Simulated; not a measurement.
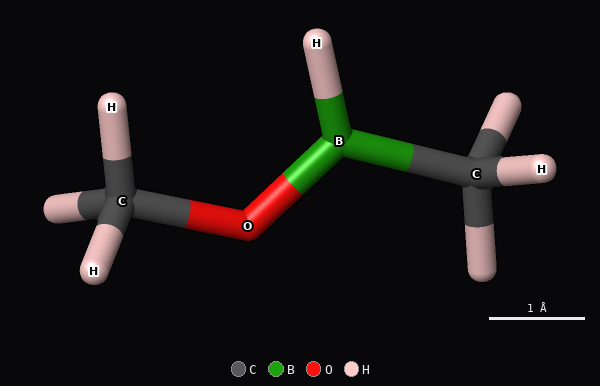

**Figure 1.** The structure as given in the input (stick view, seen at a tilt).

C2H7BO (charge +1): geometry relaxation (part 1 of 2)

System: C2H7BO, charge +1, multiplicity 2.
Method: HF/STO-3G, UHF.

The geometry was optimised with HF/STO-3G.

The input:
```yaml
crystal:
  periodic: [false, false, false]
  atoms:
    - {symbol: C, position_ang: [-1.315581, 1.345829, -0.356780]}
    - {symbol: B, position_ang: [-0.426861, 0.197429, 0.265578]}
    - {symbol: O, position_ang: [0.616362, -0.254375, -0.431481]}
    - {symbol: C, position_ang: [1.453098, -1.291498, 0.086563]}
    - {symbol: H, position_ang: [-0.972002, 1.658487, -1.335506]}
    - {symbol: H, position_ang: [-2.346158, 1.017742, -0.447625]}
    - {symbol: H, position_ang: [-1.319000, 2.213967, 0.294701]}
    - {symbol: H, position_ang: [-0.679861, -0.245156, 1.314518]}
    - {symbol: H, position_ang: [1.446785, -2.139493, -0.604690]}
    - {symbol: H, position_ang: [1.128599, -1.637940, 1.070624]}
    - {symbol: H, position_ang: [2.479918, -0.921993, 0.164698]}
basis:
  gaussian:
    orbitals: STO-3G
total_charge: 1
magnetization:
  spin_polarized: true
  initial_magnetization: 1
hamiltonian:
  xc: hf
relax: {}
```

Run on 1 thread of Arm Neoverse V2, 24 GiB of memory available, shared host.

Command:
```bash
dft run input.yaml --threads 1 --pin off --max-ram 3480MiB --events-out events.jsonl --progress --plain --runs-dir runs
```

The program's output:
```
The last accepted step is kept in runs//last_step.txt (removed where the run ends without a failure and the disk answers)
Functional definition: HF
  name "HF"
  exchange = exact_x
  correlation = 0
405 factors; integrals over basis functions are off by at most 1.3e-5 eV
mean field evaluation 1: about -4808.4350 eV, gradient 2.0e1 eV
mean field evaluation 2: about -4808.5595 eV, gradient 2.0e1 eV
mean field evaluation 4: about -4811.5138 eV, gradient 2.0e0 eV
mean field evaluation 8: about -4811.4325 eV, gradient 1.9e0 eV
mean field evaluation 16: about -4812.5754 eV, gradient 1.3e-1 eV
mean field evaluation 32: about -4812.5225 eV, gradient 2.0e0 eV
mean field evaluation 64: about -4812.5423 eV, gradient 5.8e-2 eV
mean field evaluation 96: about -4812.5711 eV, gradient 2.8e-3 eV
mean field -4812.57569753 eV, -176.8588948034 hartree, gradient 1.1e-7 eV, S^2 0.760495; 2 other end points of the search recorded, 0 dependent functions left out
the calculation of the forces begins
reference -4812.57569753 eV, -176.8588948034 hartree; 16, 15 occupied and 11, 12 virtual orbitals, 405 factors
relax step   1: F+E_penalty+E_count = -4812.57569753 eV  Δ(F+E_penalty+E_count) = +0.000e0 eV  max|allowed force component| = 7.532e0 eV/Å  Δτ_max = 0.0000 Å  (259 SCF iters, accepted)
these checks for a lower state are left out or cut short: starts, cluster_reference, orbital_swaps, neighbouring_geometries, increment
405 factors; integrals over basis functions are off by at most 1.4e-5 eV
mean field evaluation 128: about -4813.5878 eV, gradient 2.3e-4 eV
mean field -4813.58780976 eV, -176.8960892416 hartree, gradient 1.8e-5 eV, S^2 0.759108; 0 other end points of the search recorded, 0 dependent functions left out
the calculation of the forces begins
reference -4813.58780976 eV, -176.8960892416 hartree; 16, 15 occupied and 11, 12 virtual orbitals, 405 factors
relax step   2: F+E_penalty+E_count = -4813.58780976 eV  Δ(F+E_penalty+E_count) = -1.012e0 eV  max|allowed force component| = 2.437e0 eV/Å  Δτ_max = 0.1944 Å  (46 SCF iters, accepted)
these checks for a lower state are left out or cut short: starts, cluster_reference, orbital_swaps, neighbouring_geometries, increment
405 factors; integrals over basis functions are off by at most 1.4e-5 eV
mean field -4813.80246153 eV, -176.9039775488 hartree, gradient 2.2e-5 eV, S^2 0.759297; 0 other end points of the search recorded, 0 dependent functions left out
the calculation of the forces begins
reference -4813.80246153 eV, -176.9039775488 hartree; 16, 15 occupied and 11, 12 virtual orbitals, 405 factors
relax step   3: F+E_penalty+E_count = -4813.80246153 eV  Δ(F+E_penalty+E_count) = -2.147e-1 eV  max|allowed force component| = 7.057e-1 eV/Å  Δτ_max = 0.1950 Å  (49 SCF iters, accepted)
these checks for a lower state are left out or cut short: starts, cluster_reference, orbital_swaps, neighbouring_geometries, increment
405 factors; integrals over basis functions are off by at most 2.8e-5 eV
mean field -4813.90925384 eV, -176.9079020936 hartree, gradient 1.6e-5 eV, S^2 0.759729; 0 other end points of the search recorded, 0 dependent functions left out
the calculation of the forces begins
reference -4813.90925384 eV, -176.9079020936 hartree; 16, 15 occupied and 11, 12 virtual orbitals, 405 factors
relax step   4: F+E_penalty+E_count = -4813.90925384 eV  Δ(F+E_penalty+E_count) = -1.068e-1 eV  max|allowed force component| = 8.774e-1 eV/Å  Δτ_max = 0.1996 Å  (42 SCF iters, accepted)
these checks for a lower state are left out or cut short: starts, cluster_reference, orbital_swaps, neighbouring_geometries, increment
405 factors; integrals over basis functions are off by at most 3.4e-5 eV
mean field -4814.01599275 eV, -176.9118246764 hartree, gradient 8.7e-6 eV, S^2 0.759343; 0 other end points of the search recorded, 0 dependent functions left out
the calculation of the forces begins
reference -4814.01599275 eV, -176.9118246764 hartree; 16, 15 occupied and 11, 12 virtual orbitals, 405 factors
relax step   5: F+E_penalty+E_count = -4814.01599275 eV  Δ(F+E_penalty+E_count) = -1.067e-1 eV  max|allowed force component| = 5.455e-1 eV/Å  Δτ_max = 0.1936 Å  (41 SCF iters, accepted)
these checks for a lower state are left out or cut short: starts, cluster_reference, orbital_swaps, neighbouring_geometries, increment
405 factors; integrals over basis functions are off by at most 4.2e-5 eV
mean field evaluation 160: about -4814.0798 eV, gradient 1.9e-4 eV
mean field -4814.07975796 eV, -176.9141680045 hartree, gradient 8.0e-6 eV, S^2 0.759032; 0 other end points of the search recorded, 0 dependent functions left out
the calculation of the forces begins
reference -4814.07975796 eV, -176.9141680045 hartree; 16, 15 occupied and 11, 12 virtual orbitals, 405 factors
relax step   6: F+E_penalty+E_count = -4814.07975796 eV  Δ(F+E_penalty+E_count) = -6.377e-2 eV  max|allowed force component| = 3.945e-1 eV/Å  Δτ_max = 0.1946 Å  (41 SCF iters, accepted)
these checks for a lower state are left out or cut short: starts, cluster_reference, orbital_swaps, neighbouring_geometries, increment
406 factors; integrals over basis functions are off by at most 2.9e-5 eV
mean field -4814.10472352 eV, -176.9150854721 hartree, gradient 2.3e-5 eV, S^2 0.758820; 0 other end points of the search recorded, 0 dependent functions left out
the calculation of the forces begins
reference -4814.10472352 eV, -176.9150854721 hartree; 16, 15 occupied and 11, 12 virtual orbitals, 406 factors
relax step   7: F+E_penalty+E_count = -4814.10472352 eV  Δ(F+E_penalty+E_count) = -2.497e-2 eV  max|allowed force component| = 1.849e-1 eV/Å  Δτ_max = 0.1274 Å  (41 SCF iters, accepted)
these checks for a lower state are left out or cut short: starts, cluster_reference, orbital_swaps, neighbouring_geometries, increment
406 factors; integrals over basis functions are off by at most 3.0e-5 eV
mean field -4814.11066818 eV, -176.9153039341 hartree, gradient 1.5e-5 eV, S^2 0.758734; 0 other end points of the search recorded, 0 dependent functions left out
the calculation of the forces begins
reference -4814.11066818 eV, -176.9153039341 hartree; 16, 15 occupied and 11, 12 virtual orbitals, 406 factors
relax step   8: F+E_penalty+E_count = -4814.11066818 eV  Δ(F+E_penalty+E_count) = -5.945e-3 eV  max|allowed force component| = 1.230e-1 eV/Å  Δτ_max = 0.0622 Å  (36 SCF iters, accepted)
these checks for a lower state are left out or cut short: starts, cluster_reference, orbital_swaps, neighbouring_geometries, increment
406 factors; integrals over basis functions are off by at most 2.8e-5 eV
mean field -4814.11124729 eV, -176.9153252162 hartree, gradient 2.6e-5 eV, S^2 0.758668; 0 other end points of the search recorded, 0 dependent functions left out
the calculation of the forces begins
reference -4814.11124729 eV, -176.9153252162 hartree; 16, 15 occupied and 11, 12 virtual orbitals, 406 factors
relax step   9: F+E_penalty+E_count = -4814.11124729 eV  Δ(F+E_penalty+E_count) = -5.791e-4 eV  max|allowed force component| = 8.442e-2 eV/Å  Δτ_max = 0.0305 Å  (35 SCF iters, accepted)
these checks for a lower state are left out or cut short: starts, cluster_reference, orbital_swaps, neighbouring_geometries, increment
406 factors; integrals over basis functions are off by at most 3.0e-5 eV
mean field evaluation 192: about -4814.1116 eV, gradient 2.2e-5 eV
mean field -4814.11161789 eV, -176.9153388354 hartree, gradient 2.2e-5 eV, S^2 0.758666; 0 other end points of the search recorded, 0 dependent functions left out
the calculation of the forces begins
reference -4814.11161789 eV, -176.9153388354 hartree; 16, 15 occupied and 11, 12 virtual orbitals, 406 factors
relax step  10: F+E_penalty+E_count = -4814.11161789 eV  Δ(F+E_penalty+E_count) = -3.706e-4 eV  max|allowed force component| = 1.042e-2 eV/Å  Δτ_max = 0.0098 Å  (35 SCF iters, accepted)
these checks for a lower state are left out or cut short: starts, cluster_reference, orbital_swaps, neighbouring_geometries, increment
406 factors; integrals over basis functions are off by at most 3.0e-5 eV
mean field -4814.11163468 eV, -176.9153394523 hartree, gradient 2.2e-5 eV, S^2 0.758662; 0 other end points of the search recorded, 0 dependent functions left out
the calculation of the forces begins
reference -4814.11163468 eV, -176.9153394523 hartree; 16, 15 occupied and 11, 12 virtual orbitals, 406 factors
relax step  11: F+E_penalty+E_count = -4814.11163468 eV  Δ(F+E_penalty+E_count) = -1.679e-5 eV  max|allowed force component| = 6.611e-3 eV/Å  Δτ_max = 0.0033 Å  (35 SCF iters, accepted)
```

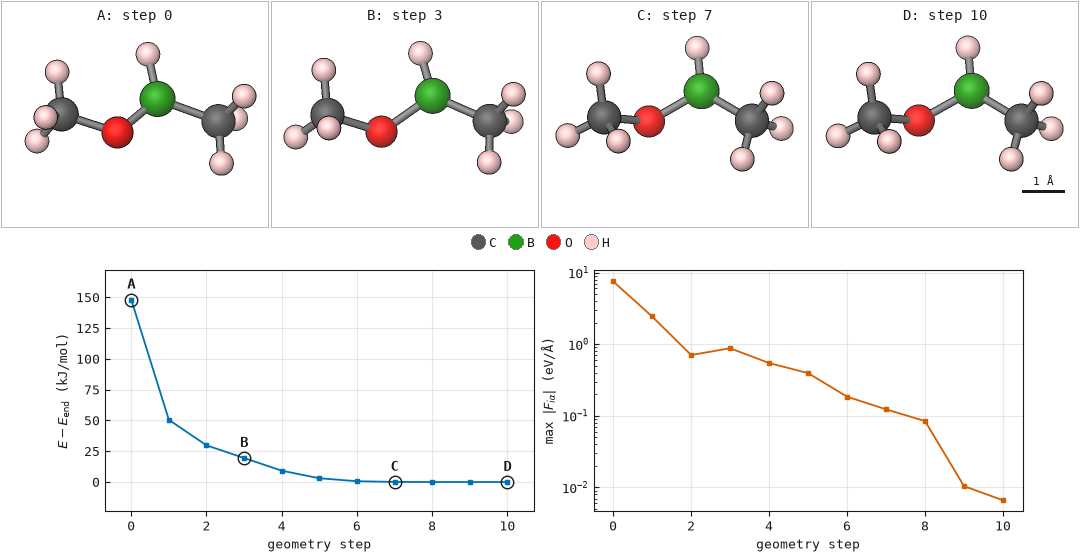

**Figure 2.** Frames of the relaxation (ball-and-stick view, seen at a tilt) above the curves, on which the letters mark them (the first geometry is step 0 here and step 1 in the log).

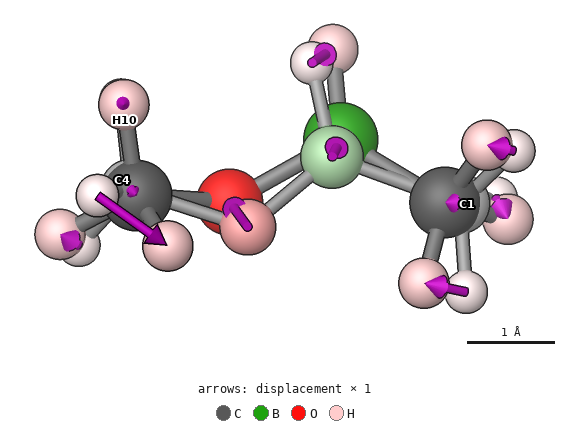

**Figure 3.** Start (faint) and end (solid) with the displacements as pink arrows, at true length (ball-and-stick view, seen at a tilt). The two geometries are laid on each other by the best rigid fit. The atom that moves furthest after the best rigid fit is H11 (1.01 Å). By element the largest moves are H 1.01 Å, O 0.99 Å, B 0.53 Å, C 0.24 Å. Distances before and after: B2–O3 1.334 → 1.480 Å, O3–C4 1.430 → 1.488 Å, C1–B2 1.580 → 1.550 Å, C1–H6 1.085 → 1.091 Å. Among the angles that change: C1–B2–H8 120.5° → 131.5°, O3–B2–H8 120.7° → 111.0°, B2–O3–C4 120.9° → 126.1°. The energy falls by 148.2 kJ/mol in 10 geometry steps. Largest force component: 7.5 eV/Å at the start, 0.0066 eV/Å at the end. (Atoms are counted from 1 in the order of the input.)

```
406 factors; integrals over basis functions are off by at most 3.0e-5 eV
mean field -4814.11163468 eV, -176.9153394523 hartree, gradient 2.2e-5 eV, S^2 0.758662; 1 other end points of the search recorded, 0 dependent functions left out
the calculation of the forces begins
reference -4814.11163468 eV, -176.9153394523 hartree; 16, 15 occupied and 11, 12 virtual orbitals, 406 factors
Total energy: -4814.11163468 eV, -176.9153394523 hartree
Atom 0 at    -1.076703     1.328249    -0.305762 Å, force    -0.000456    -0.001587    -0.000904 eV/Å
Atom 1 at    -0.888777    -0.054153     0.370672 Å, force    -0.004589     0.005419     0.002039 eV/Å
Atom 2 at     0.033339    -1.012884    -0.277489 Å, force     0.004003    -0.006611    -0.001250 eV/Å
Atom 3 at     1.480754    -1.180178     0.026524 Å, force    -0.000203     0.000917    -0.003026 eV/Å
Atom 4 at    -0.402246     1.517226    -1.133531 Å, force     0.000161    -0.000186    -0.000785 eV/Å
Atom 5 at    -2.103254     1.388418    -0.668946 Å, force     0.000488    -0.000036     0.001329 eV/Å
```

Timing: the run behind this (11 atoms in its input) needed 7.2 s of wall time on one thread of Arm Neoverse V2. The machine was shared, and the program was a development build.
